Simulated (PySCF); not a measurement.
CH₆NSi₄ (SMILES N#C[SiH]1[SiH2][SiH][SiH2]1) (doublet)

```csv
atom,x (Å),y (Å),z (Å)
N,0.6233,-3.1457,1.4730
C,0.4770,-2.3540,0.6541
Si,0.2234,-0.9981,-0.5892
Si,-1.7742,0.1672,-0.1310
Si,-0.4150,1.9085,0.6367
Si,1.5633,0.8652,-0.0489
H,0.4097,-1.7358,-1.8466
H,-2.6447,0.3087,-1.3120
H,-2.6733,-0.4053,0.8796
H,-0.7150,3.3401,0.4462
H,2.5716,0.6998,1.0064
H,2.3550,1.3486,-1.1941
```

Geometry: GFN2-xTB.

Computed with UKS B3LYP, pcH-1 on C H N Si, non-relativistic, mean-field spin-orbit, GIAO in PySCF.

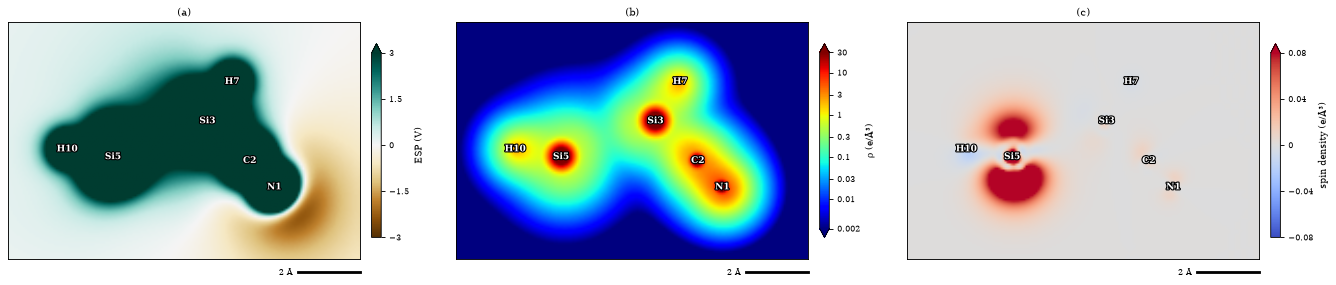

Figure 1. (a) molecular electrostatic potential; (b) electron density; (c) spin density (α minus β) on the plane of atoms C2, Si3 and H7.

Question: Describe what can be read from this map.

Answer:
- Atoms in the plane: N, C, Si and H.
- C–N (1.15 Å): ρ is about 3.6 e/Å³ halfway.
- C–Si (1.86 Å): ρ is about 0.89 e/Å³ halfway.
- Si–H (1.47 Å): ρ at the midpoint is about 0.81 e/Å³.
- The unpaired spin (1 electron) lies mostly on Si5 (about 0.7), Si4 (about 0.1) and Si6 (about 0.1), in electrons by Hirshfeld's partition.
- In this plane, outside the dense part of the molecule, the potential is most negative (−2.3 V) near N1.

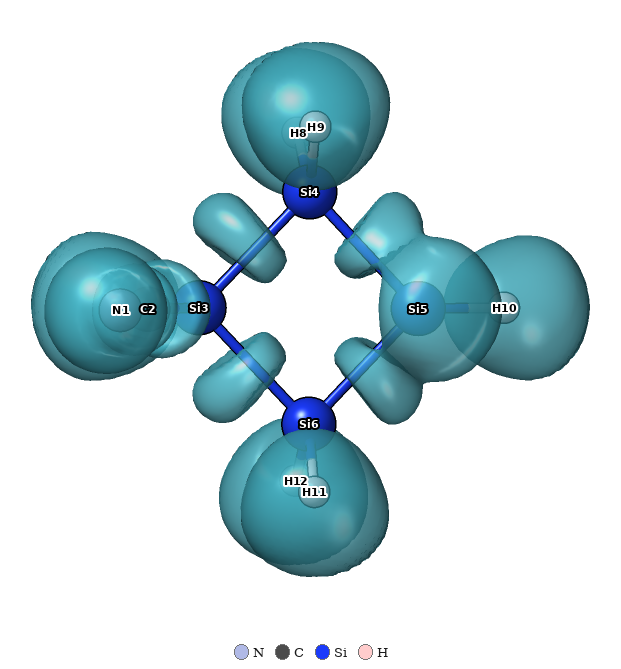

Figure 2. Isosurface of the electron localisation function at 0.8 (cyan), seen at a tilt. Core shells and regions of very low density are left out.

Question: Identify the bonds, lone pairs and shells in this picture.

Answer: The ELF exceeds this value in one region between bonded C–N atoms (shared pairs), one region between bonded C–Si atoms (shared pairs), two regions between bonded Si–Si atoms (shared pairs), six regions around hydrogen nuclei, one region on Si in which the atom's valence shell and bonds are merged and one lobe on N, pointing away from the bonds (non-bonding electrons). Along the contacts the grid gives the following. C–N (1.15 Å): the ELF peaks at about 0.85 between the atoms: a short, multiple covalent bond. C–Si (1.86 Å): the ELF peaks at about 0.95 between the atoms, as expected for a shared electron pair.

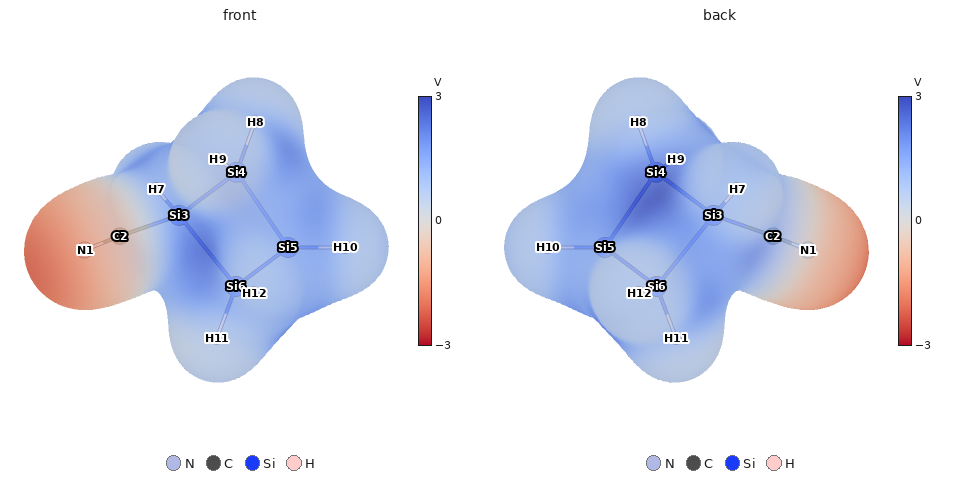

Figure 3. The electrostatic potential painted on the density surface at 0.004 e/bohr³, seen from the front and from behind; the colour scale runs from red (negative) to blue (positive).

Question: Which sites attract a positive test charge, and which a negative one?

Answer: A positive charge is drawn to the negative regions and a negative charge to the positive ones. The most negative region (about −2.1 V) lies over N1, the most positive (about +2.7 V) over Si3. N1 is a likely acceptor of a hydrogen bond.

The PySCF run behind this (12 atoms in its input) needed 65 s of wall time on one thread of Arm Neoverse V2, with a peak memory of 0.92 GiB. The host was shared with other jobs.
